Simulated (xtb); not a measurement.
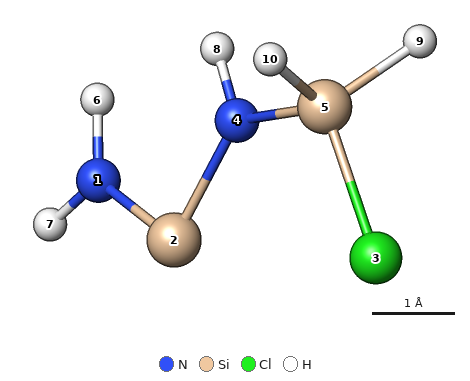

**Figure 1.** The structure as given in the input (ball-and-stick view, seen at a tilt; atoms are numbered from 1 in the order of the input).

## Property calculation, with input and output: Si$_{2}$N$_{2}$H$_{5}$Cl

System: Si$_{2}$N$_{2}$H$_{5}$Cl, multiplicity 3.
Method: GFN1-xTB (xtb 6.7.1).

The geometry was optimised with GFN2-xTB.

The input (start.xyz)
```
10

N     -0.66855    -1.51098    -1.76239
Si     0.68420    -0.63466    -1.16911
Cl     2.37522     1.74385     0.71127
N     -0.10908     0.12212     0.19843
Si     0.57761     1.14688     1.39046
H     -1.59937    -1.51034    -1.36368
H     -0.61794    -2.08302    -2.58714
H     -1.08668    -0.09952     0.34898
H     -0.26928     2.32571     1.57700
H      0.79686     0.44886     2.65899
```

Machine: 1 thread of Arm Neoverse V1, 24 GiB of memory available, shared host.

Launch command:
```bash
xtb --etemp 50 --fod --gfn1 --chrg 0 -u 2 -P 1 -- start.xyz | tee start.out
```

Log
```
* xtb version 6.7.1
   ID    Z sym.   atoms
    1    7 N      1, 4
    2   14 Si     2, 5
    3   17 Cl     3
    4    1 H      6-10

           -------------------------------------------------
          |                Calculation Setup                |
           -------------------------------------------------

          program call               : xtb --etemp 50 --fod --gfn1 --chrg 0 -u 2 -P 1 -- start.xyz
          coordinate file            : start.xyz
          omp threads                :                     1

########################################################################
[WARNING] Please study the warnings concerning your input carefully
-1- prog_main_parseArguments: The use of '--gfn1' is discouraged, please use '--gfn 1' next time
########################################################################

           -------------------------------------------------
          |                 G F N 1 - x T B                 |
           -------------------------------------------------

      * Hamiltonian:
        H0-scaling (s, p, d)           1.850000    2.250000    2.000000
        zeta-weighting                 0.000000
      * Dispersion:
        s8                             2.400000
        a1                             0.630000
        a2                             5.000000
        s9                             0.000000
      * Repulsion:
        kExp                           1.500000
        rExp                           1.000000
      * Coulomb:
        alpha                          2.000000
        third order                    atomic
        anisotropic                    false
      * Halogen bond correction:
        rad-scale                      1.300000
        damping                        0.440000

          ...................................................
          :                      SETUP                      :
          :.................................................:
          :  # basis functions                  48          :
          :  # atomic orbitals                  45          :
          :  # shells                           23          :
          :  # electrons                        30          :
          :  # halogen bonds                     2          :
          :  max. iterations                   250          :
          :  Hamiltonian                  GFN1-xTB          :
          :  restarted?                      false          :
          :  GBSA solvation                  false          :
          :  PC potential                    false          :
          :  electronic temp.           50.0000000     K    :
          :  accuracy                    1.0000000          :
          :  -> integral cutoff          0.2500000E+02      :
          :  -> integral neglect         0.1000000E-07      :
          :  -> SCF convergence          0.1000000E-05 Eh   :
          :  -> wf. convergence          0.2000000E-04 e    :
          :  Broyden damping             0.4000000          :
          :  net charge                          0          :
          :  unpaired electrons                  2          :
          ...................................................

 iter      E             dE          RMSdq      gap      omega  full diag
   1    -17.0721889 -0.170722E+02  0.655E+00    1.65       0.0  T
   2    -17.1426536 -0.704647E-01  0.452E+00    1.31       1.0  T
   3    -17.1603372 -0.176835E-01  0.223E+00    1.62       1.0  T
   4    -17.1607685 -0.431310E-03  0.295E-01    1.42       1.0  T
   5    -17.1617028 -0.934323E-03  0.839E-02    1.52       1.0  T
   6    -17.1617568 -0.540486E-04  0.363E-02    1.49       1.0  T
   7    -17.1617648 -0.792212E-05  0.625E-03    1.49       5.1  T
   8    -17.1617649 -0.118770E-06  0.209E-03    1.49      15.2  T
   9    -17.1617649 -0.411922E-08  0.444E-04    1.49      71.2  T
  10    -17.1617649 -0.224246E-08  0.928E-05    1.49     340.9  T
  11    -17.1617649  0.650147E-12  0.403E-05    1.49     784.9  T

   *** convergence criteria satisfied after 11 iterations ***

         #    Occupation            Energy/Eh            Energy/eV
      -------------------------------------------------------------
         1        2.0000           -0.9042202             -24.6051
       ...           ...                  ...                  ...
        10        2.0000           -0.4704406             -12.8013
        11        2.0000           -0.4499121             -12.2427
        12        2.0000           -0.4474436             -12.1756
        13        2.0000           -0.4253053             -11.5731
        14        2.0000           -0.4087097             -11.1216
        15        1.0000           -0.3759116             -10.2291
        16        1.0000           -0.2196450              -5.9768 (HOMO)
        17                         -0.1647492              -4.4831 (LUMO)
        18                         -0.1583883              -4.3100
        19                         -0.1477500              -4.0205
        20                         -0.1207034              -3.2845
        21                         -0.0940131              -2.5582
       ...                                ...                  ...
        45                          1.4743417              40.1189
      -------------------------------------------------------------
                  HL-Gap            0.0548958 Eh            1.4938 eV
             Fermi-level           -0.2922539 Eh           -7.9526 eV

 transition dipole moment (au) for excitation:          15          16
     X       Y       Z
  -0.2550   0.7728  -0.5805  total (au/Debye):    1.000   2.541
 dE (eV)             :    4.252
 oscillator strength :  0.14722E+00

 SCC (total)                   0 d,  0 h,  0 min,  0.015 sec
 SCC setup                      ...        0 min,  0.000 sec (  0.546%)
 Dispersion                     ...        0 min,  0.000 sec (  0.226%)
 classical contributions        ...        0 min,  0.000 sec (  0.087%)
 integral evaluation            ...        0 min,  0.002 sec ( 16.768%)
 iterations                     ...        0 min,  0.004 sec ( 28.198%)
 molecular gradient             ...        0 min,  0.004 sec ( 28.334%)
 printout                       ...        0 min,  0.004 sec ( 25.740%)

         :::::::::::::::::::::::::::::::::::::::::::::::::::::
         ::                     SUMMARY                     ::
         :::::::::::::::::::::::::::::::::::::::::::::::::::::
         :: total energy             -17.033428272726 Eh    ::
         :: gradient norm              0.047211044157 Eh/a0 ::
         :: HOMO-LUMO gap              1.493790094412 eV    ::
         ::.................................................::
         :: SCC energy               -17.161764883416 Eh    ::
         :: -> electrostatic           0.034102082942 Eh    ::
         :: repulsion energy           0.132672437588 Eh    ::
         :: dispersion energy         -0.004335826897 Eh    ::
         :: halogen bond corr.         0.000000000000 Eh    ::
         :: add. restraining           0.000000000000 Eh    ::
         :: total charge               0.000000000000 e     ::
         :::::::::::::::::::::::::::::::::::::::::::::::::::::

           -------------------------------------------------
          |                Property Printout                |
           -------------------------------------------------

    * Orbital Energies and Occupations

         #    Occupation            Energy/Eh            Energy/eV
      -------------------------------------------------------------
         1        2.0000           -0.9042202             -24.6051
       ...           ...                  ...                  ...
         4        2.0000           -0.5876105             -15.9897
         5        2.0000           -0.5533788             -15.0582
         6        2.0000           -0.5416253             -14.7384
         7        2.0000           -0.5090977             -13.8533
         8        2.0000           -0.4830778             -13.1452
         9        2.0000           -0.4746651             -12.9163
        10        2.0000           -0.4704406             -12.8013
        11        2.0000           -0.4499121             -12.2427
        12        2.0000           -0.4474436             -12.1756
        13        2.0000           -0.4253053             -11.5731
        14        2.0000           -0.4087097             -11.1216
        15        1.0000           -0.3759116             -10.2291
        16        1.0000           -0.2196450              -5.9768 (HOMO)
        17                         -0.1647492              -4.4831 (LUMO)
        18                         -0.1583883              -4.3100
        19                         -0.1477500              -4.0205
        20                         -0.1207034              -3.2845
        21                         -0.0940131              -2.5582
        22                         -0.0844520              -2.2981
        23                         -0.0783719              -2.1326
        24                         -0.0456133              -1.2412
        25                         -0.0444909              -1.2107
        26                         -0.0377995              -1.0286
        27                         -0.0357622              -0.9731
       ...                                ...                  ...
        45                          1.4743417              40.1189
      -------------------------------------------------------------
                  HL-Gap            0.0548958 Eh            1.4938 eV
             Fermi-level           -0.2922539 Eh           -7.9526 eV

  Mulliken/CM5 charges         n(s)   n(p)   n(d)
     1     -0.47857 -0.88986   1.431  4.048  0.000
     2      0.15818  0.20790   1.330  1.896  0.616
     3     -0.09940 -0.05057   1.887  5.221 -0.008
     4     -0.39891 -0.66841   1.460  3.939  0.000
     5      0.33281  0.14718   1.130  1.644  0.893
     6      0.21300  0.40544   0.787  0.000  0.000
     7      0.20101  0.39527   0.799  0.000  0.000
     8      0.22172  0.42589   0.778  0.000  0.000
     9     -0.07456  0.01415   1.075  0.000  0.000
    10     -0.07529  0.01302   1.075  0.000  0.000

NFOD :     0.0000

 Loewdin FODpop      n(s)   n(p)   n(d)
     1      0.0000   0.000  0.000  0.000
     2      0.0000   0.000  0.000  0.000
     3      0.0000   0.000  0.000  0.000
     4      0.0000   0.000  0.000  0.000
     5      0.0000   0.000  0.000  0.000
     6      0.0000   0.000  0.000  0.000
     7      0.0000   0.000  0.000  0.000
     8      0.0000   0.000  0.000  0.000
     9      0.0000   0.000  0.000  0.000
    10      0.0000   0.000  0.000  0.000

Wiberg/Mayer (AO) data.
largest (>0.10) Wiberg bond orders for each atom

 ---------------------------------------------------------------------------
     #   Z sym  total        # sym  WBO       # sym  WBO       # sym  WBO
 ---------------------------------------------------------------------------
     1   7      3.186 --     2      1.312     7      0.921     6      0.899
     2  14      2.762 --     1      1.312     4      1.135     5      0.150
     3  17      1.482 --     5      1.395
     4   7      3.351 --     5      1.243     2      1.135     8      0.875
     5  14      4.702 --     3      1.395     4      1.243    10      0.936
                             9      0.935     2      0.150
     6   1      0.961 --     1      0.899
     7   1      0.969 --     1      0.921
     8   1      0.956 --     4      0.875
     9   1      0.992 --     5      0.935
    10   1      0.991 --     5      0.936
 ---------------------------------------------------------------------------

Topologies differ in total number of bonds
Writing topology from bond orders to xtbtopo.mol

 dipole moment from electron density (au)
     X       Y       Z
  -1.1972  -0.6184  -0.1474  total (Debye):    3.445

 cube_pthr     :   0.050
 cube_step     :   0.400
 cube_boundoffset     :   3.000
 non-zero P (%):   0.000   nmat:       0
 Grid Boundaries (x y z) :
   7.4885152857209629        7.3949549452910048        8.0247628681045065
  -6.0223712719341940       -6.9363373121068701       -7.8889860460505270
 Total # of points       48960
 writing fod.cub
 N    (numint) :  0.000
cpu  time for cube

           -------------------------------------------------
          | TOTAL ENERGY              -17.033428272726 Eh   |
          | GRADIENT NORM               0.047211044157 Eh/α |
          | HOMO-LUMO GAP               1.493790094412 eV   |
           -------------------------------------------------

------------------------------------------------------------------------
------------------------------------------------------------------------
 total:
 *  cpu-time:     0 d,  0 h,  0 min,  0.049 sec
 * ratio c/w:     1.000 speedup
 SCF:
 *  cpu-time:     0 d,  0 h,  0 min,  0.015 sec
 * ratio c/w:     1.000 speedup
```

Standard error
```
normal termination of xtb
```

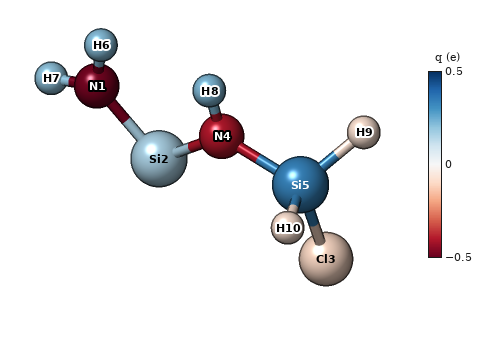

**Figure 2.** Mulliken charges, as the colour of each atom (ball-and-stick view, seen at a tilt; atoms are numbered from 1 in the order of the input). By element: N −0.48 to −0.40, Si +0.16 to +0.33, Cl −0.10 and H −0.08 to +0.22 e.

Summary

```json
{"quantity": "outcome", "value": "converged"}
{"quantity": "electrons treated", "value": "30"}
{"quantity": "total energy", "value": "−17.033428 hartree"}
{"quantity": "dispersion energy", "value": "−0.004336 hartree"}
{"quantity": "basis functions", "value": "48"}
{"quantity": "dipole moment", "value": "3.45 D"}
{"quantity": "peak memory", "value": "0.076 GiB"}
```

Settings chosen away from the usual ones: method = gfn1-xtb; task = fod; x = {"etemp": 50}; geo = {"prev": 1}; partner = multiplicity 3.
